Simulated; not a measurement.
## Frequency calculation of SnH4

SnH4, computed with MP2/SBKJC-VDZ, RHF, core potentials SBKJC-VDZ.

The geometry was optimised with MP2/SBKJC-VDZ. Figures and captions count atoms from 1; the log counts them from 0 in places.

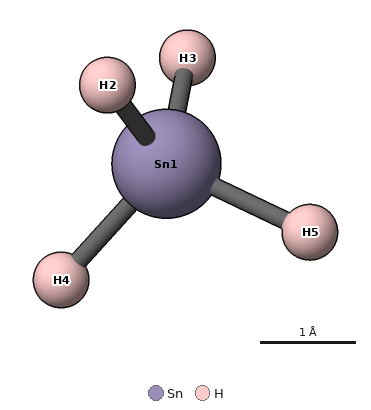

The input geometry (ball-and-stick view, seen at a tilt; atoms are numbered from 1 in the order of the input). Sticks mark near contacts. Bond lengths as drawn: H–Sn 1.72 Å.

Input
```yaml
crystal:
  periodic: [false, false, false]
  atoms:
    - symbol: Sn
      position_ang: [0.009955, -0.014736, -0.008208]
    - symbol: H
      position_ang: [0.841302, -0.876399, 1.226164]
    - symbol: H
      position_ang: [-1.568061, 0.392813, 0.540364]
    - symbol: H
      position_ang: [-0.107722, -0.998376, -1.413828]
    - symbol: H
      position_ang: [0.874326, 1.423098, -0.385891]
basis:
  gaussian: {orbitals: SBKJC-VDZ.json}
phonons: {}
hamiltonian: {pseudopotentials: {relativity: none}}
total_charge: 0
correlation: {method: mp2, electrons: outside_noble_gas}
```

Hardware: 1 thread of AMD EPYC (Zen 5), 192 GiB of memory available, shared host.

Command:
```bash
dft run in.yaml --threads 1 --pin off --max-ram 2610MiB --events-out events.jsonl --progress --plain --runs-dir runs
```

Log
```
Functional definition: HF
  name "HF"
  exchange = exact_x
  correlation = 0
these checks for a lower state are left out or cut short: cluster_reference
206 factors; integrals over basis functions are off by at most 9.3e-5 eV
mean field evaluation 1: about -150.4613 eV, gradient 5.3e0 eV
mean field evaluation 2: about -150.4577 eV, gradient 5.3e0 eV
mean field evaluation 4: about -150.6478 eV, gradient 1.0e-1 eV
mean field evaluation 8: about -150.6476 eV, gradient 2.5e-5 eV
mean field -150.64764554 eV, -5.5361988610 hartree, gradient 2.3e-6 eV, S^2 0.000000; 0 other end points of the search recorded, 0 dependent functions left out
reference -150.64764554 eV, -5.5361988610 hartree; 4, 4 occupied and 12, 12 virtual orbitals, 206 factors
second order -1.46418961 eV of doubles, -0.00000000 eV of singles
the calculation of the forces begins
these checks for a lower state are left out or cut short: starts, cluster_reference, orbital_swaps, neighbouring_geometries, increment
206 factors; integrals over basis functions are off by at most 9.3e-5 eV
mean field evaluation 16: about -150.6476 eV, gradient 4.9e-6 eV
mean field -150.64757771 eV, -5.5361963681 hartree, gradient 1.2e-6 eV, S^2 0.000000; 0 other end points of the search recorded, 0 dependent functions left out
[... from here on the field's lines of each further geometry are left out, up to the last ...]
reference -150.64774850 eV, -5.5362026448 hartree; 4, 4 occupied and 12, 12 virtual orbitals, 206 factors
second order -1.46408089 eV of doubles, -0.00000000 eV of singles
the calculation of the forces begins
these checks for a lower state are left out or cut short: starts, cluster_reference, orbital_swaps, neighbouring_geometries, increment
206 factors; integrals over basis functions are off by at most 9.3e-5 eV
mean field -150.64752942 eV, -5.5361945936 hartree, gradient 1.2e-6 eV, S^2 0.000000; 0 other end points of the search recorded, 0 dependent functions left out
reference -150.64752942 eV, -5.5361945936 hartree; 4, 4 occupied and 12, 12 virtual orbitals, 206 factors
second order -1.46429974 eV of doubles, -0.00000000 eV of singles
the calculation of the forces begins
Total energy: -152.11183515 eV, -5.5900068367 hartree
Atom 0 at     0.009955    -0.014736    -0.008208 Å, force     0.000192    -0.000093    -0.000304 eV/Å
Atom 1 at     0.841302    -0.876399     1.226164 Å, force     0.000848    -0.000302     0.001238 eV/Å
Atom 2 at    -1.568061     0.392813     0.540364 Å, force    -0.001905     0.000034     0.000599 eV/Å
Atom 3 at    -0.107722    -0.998376    -1.413828 Å, force    -0.000617    -0.001247    -0.001578 eV/Å
Atom 4 at     0.874326     1.423098    -0.385891 Å, force     0.001482     0.001608     0.000044 eV/Å
Dipole moment:    -0.000010    -0.000020     0.000101 e Å
Vibrations: 731.21 731.26 731.27 774.05 774.15 1905.01 1905.10 1905.11 1906.24 cm⁻¹, zero-point energy 0.704441 eV
Checks for a lower state left out: cluster_reference
```

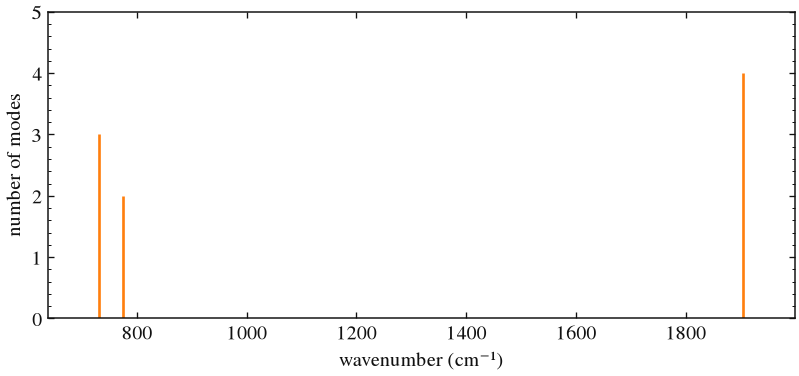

Harmonic vibrational wavenumbers from the force constants; neighbouring modes closer than 5 cm⁻¹ are counted in one stick. 9 modes from 731 to 1906 cm⁻¹, none imaginary.

Results in brief

- outcome: converged
- total energy: −5.590007 hartree
- SCF energy: −5.536199 hartree
- MP2 energy: −5.590007 hartree
- correlation energy: −0.053808 hartree
- basis functions: 16
- largest force: 0.002 eV/Å
- SCF solution under orbital rotations: stable
- zero-point energy: 0.025888 hartree
- wavenumbers, lowest and highest: 731 and 1906 cm⁻¹
- wall time: 1.4 s
- peak memory: 0.087 GiB
